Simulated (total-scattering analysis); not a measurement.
# Amorphous Al₂O₃: G(r) peak by peak

65 atoms of amorphous Al₂O₃ at 300 K were simulated by ab initio molecular dynamics, DFT, PBE, plane waves, PAW, Langevin thermostat, no spin, fixed volume, run in the unnamed code. The density is 3.05 g/cm³, the mean pressure −0.9 GPa. All curves are averages over 1.7 ps. That is long enough for bond lengths and angles, too short for slow changes of the network. How it was made: atoms packed at random with minimum distances, then run at 3200, 1980 and 1060 K in turn at this level with a cheaper basis. In so few picoseconds a glass can't settle as a real one does; its structure stays closer to the melt's.

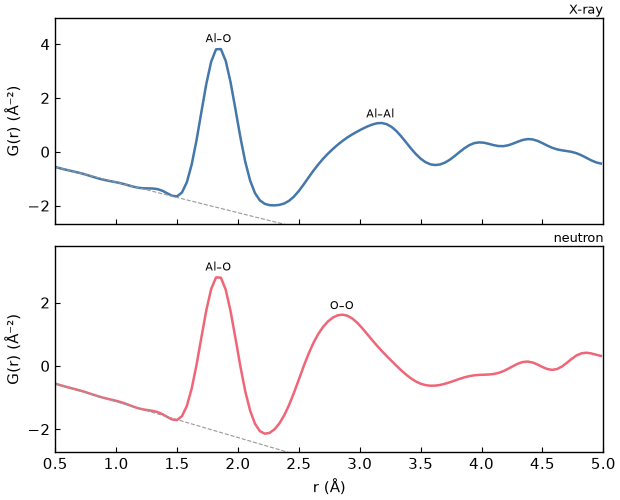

In the X-ray curve the peak at 1.84 Å comes mainly from Al–O pairs and that at 3.17 Å from Al–Al pairs. In the neutron curve the peak at 1.84 Å comes mainly from Al–O pairs and that at 2.85 Å from O–O pairs. X-rays bring out Al–Al (27 % of their weight at Q = 0, 8 % for neutrons), neutrons O–O (51 % against 23 %). At small r no two atoms meet, and G(r) follows −4πρ₀r (dashed) with ρ₀ = 0.0901 atoms per Å³. Measured curves are checked by that slope. The curves include the broadening of a measurement up to Q = 20 Å⁻¹ with a Lorch window.

The run (unnamed code, dynamics of 1500 steps, PBE, Al2O3, 65 atoms, k-mesh 1×1×1, cutoff 420 eV) took 4.8 min on 1 × NVIDIA GB200 (shared by up to 3 runs) with 16 threads of Arm Neoverse V2, shared host.
